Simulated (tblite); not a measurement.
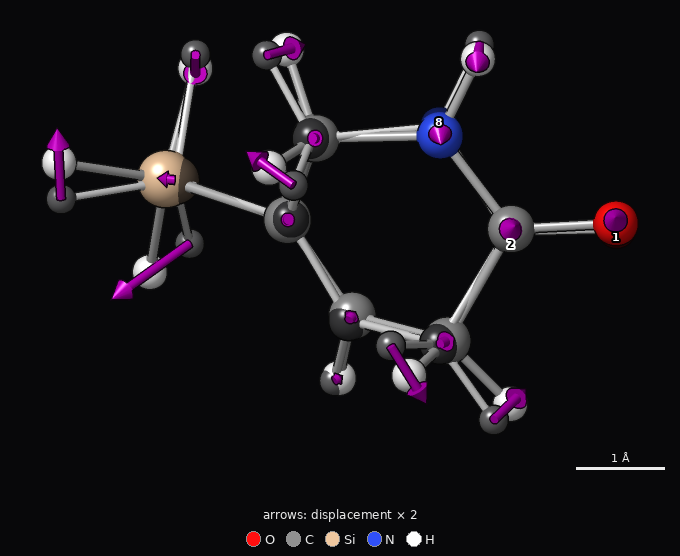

A relaxation of C₅H₉NOSi. The starting structure is drawn faded, the final one solid; purple arrows show the displacements, 2 times their true length. The two geometries are superimposed by the best rigid fit.

Style: ball-and-stick. Shown at a tilt.

Computed with GFN2-xTB geometry optimisation, gas phase (tblite). 

**What did the optimiser do to the structure, and how much energy did it gain?**

The atom that moves furthest after the best rigid fit is an H atom (0.63 Å). By element the largest moves are H 0.63 Å, O 0.48 Å, N 0.19 Å, C 0.19 Å, Si 0.11 Å. Near-neighbour distances that change, for instance: C–N 1.448 → 1.348 Å, C–O 1.260 → 1.213 Å, H–N 1.044 → 1.008 Å, C–Si 1.846 → 1.881 Å. Among the angles between lasting bonds that change: H–C–H 116.0° → 108.1°, C–C–N 103.4° → 110.9°, C–N–C 117.0° → 124.2°. After 110 geometry steps the energy has fallen by 68.2 kJ/mol.

Cost: the GFN2-xTB geometry optimisation behind this (17 atoms in its input) took 0.77 s on one thread of Arm Neoverse V1, with a peak memory of 0.18 GiB. The host was shared with other jobs.
